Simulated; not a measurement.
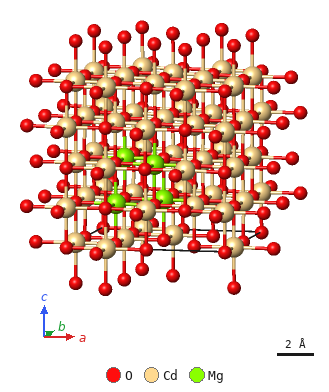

This is the input geometry for a relaxation of a crystal of O₃₂Cd₂₈Mg₄ (a generated structure). Style: ball-and-stick. Shown: the cell of the calculation (origin shifted), slightly off an axis.

The calculation used an electronic-structure code, DFT, PBEsol, PAW, plane waves.

Settings: plane-wave cutoff 420 eV; k-point mesh 1 × 1 × 1; mesh shifted by (0.25, 0.25, 0.25); no spin polarisation; cell relaxed at fixed shape; force threshold 0.03 eV/Å; at most 80 steps.

```xyz
64
Lattice="9.2669 0.0000 0.0000 0.0000 9.2669 0.0000 0.0000 0.0000 9.2669" Properties=species:S:1:pos:R:3 pbc="T T T"
O     2.3229    9.2477    9.2655
O     2.3141    0.0055    4.6711
O     2.3621    4.6349    0.0184
O     2.2903    4.6312    4.6398
O     6.9595    0.0067    0.0224
O     6.9173    9.2535    4.6524
O     6.9608    4.6496    9.2631
O     6.9610    4.5935    4.5925
O     9.2363    2.3062    0.0021
O     0.0245    2.3302    4.6085
O     0.0188    6.9542    9.2518
O     0.0016    6.9616    4.6411
O     4.6688    2.3080    0.0131
O     4.6029    2.2962    4.6233
O     4.6388    6.9515    9.2551
O     4.6727    6.9356    4.6201
O     0.0023    0.0282    2.3262
O     0.0037    0.0064    6.9288
O     9.2389    4.6394    2.3227
O     9.2392    4.6228    6.9482
O     4.6217    9.2483    2.3132
O     4.6299    0.0093    6.9528
O     4.6405    4.5989    2.3254
O     4.6399    4.6699    6.9539
O     2.3013    2.3603    2.3148
O     2.3135    2.3129    6.9333
O     2.2977    6.9597    2.2869
O     2.3605    6.9175    6.9554
O     6.9645    2.3222    2.3406
O     6.9438    2.3200    6.9328
O     6.9630    6.9212    2.3324
O     6.9637    6.9493    6.9405
Cd    0.0053    0.0029    0.0091
Cd    9.2645    4.6660    0.0109
Cd    9.2551    4.6399    4.6417
Cd    4.6205    0.0078    9.2495
Cd    4.5865    0.0188    4.6108
Cd    4.6383    4.6231    9.2498
Cd    4.6444    4.6268    4.6548
Cd    2.3284    2.3024    0.0025
Cd    2.3139    2.3265    4.6087
Cd    2.3086    6.9616    9.2448
Cd    6.9671    2.2846    9.2489
Cd    6.9342    2.3206    4.6348
Cd    6.9460    6.9586    0.0084
Cd    6.9702    6.9787    4.5992
Cd    2.3210    0.0199    6.9544
Cd    2.3461    4.6402    2.2789
Cd    2.3137    4.6248    6.9291
Cd    6.9823    0.0183    2.3468
Cd    6.9749    9.2286    6.9687
Cd    6.9317    4.6313    2.2975
Cd    6.9590    4.6423    6.9177
Cd    9.2473    2.3491    2.3097
Cd    9.2654    2.2846    6.9252
Cd    0.0094    6.9379    6.9652
Cd    4.6270    2.3136    2.3551
Cd    4.6154    2.3179    7.0017
Cd    4.6297    6.9609    2.2906
Cd    4.6505    6.9451    6.9510
Mg    0.0187    0.0177    4.6569
Mg    2.3046    6.9469    4.6241
Mg    2.2857    0.0287    2.3166
Mg    0.0553    6.9512    2.3131
```

Where does the relaxation end?

Answer. After 5 geometry steps the energy has fallen by 28.2 meV per atom. The largest force component goes from 1.2 to 0.0091 eV/Å. The pressure goes from 2.18 to 0.04 GPa. O2 moves most relative to the cell: 0.23 Å along [−2 −2 −3]. Largest moves by element: O 0.23 Å, Mg 0.11 Å, Cd 0.08 Å. The drawn cell changes as follows: a = b = c 9.267 → 9.286 Å (+0.2 %); the volume changes by +0.6 %. Among the contacts that change: O25–Cd48 2.281 → 2.497 Å, O11–Cd56 2.287 → 2.499 Å, O16–Cd46 2.298 → 2.499 Å, O2–Mg63 2.355 → 2.158 Å. Bond angles that change, for instance: O1–Cd40–O25 91.5° → 84.1°, O11–Cd34–O19 91.3° → 84.0°, O2–Cd37–O16 91.8° → 85.2°. Within 0.06 Å the space group is P1 at the start and P-43m at the end; at a tighter tolerance it can be lower.

After the run, drawn alike:

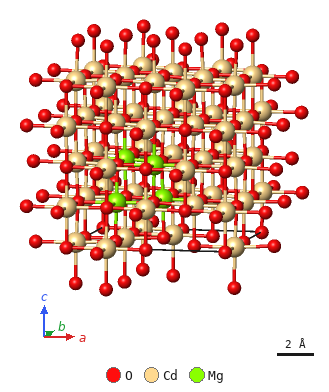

Cost: a run of the calculation behind this (64 atoms in its input) took 86 s (wall time) on one NVIDIA H100 GPU, with 2 threads of AMD EPYC 7R13. Launch command: `dft run in.yaml --threads 2 --pin off --max-ram 30400MiB --runs-dir r --events-out ev --progress --plain --backend cuda --devices 0, --max-vram 18GiB`. The host was shared with other jobs. The program was a development build.
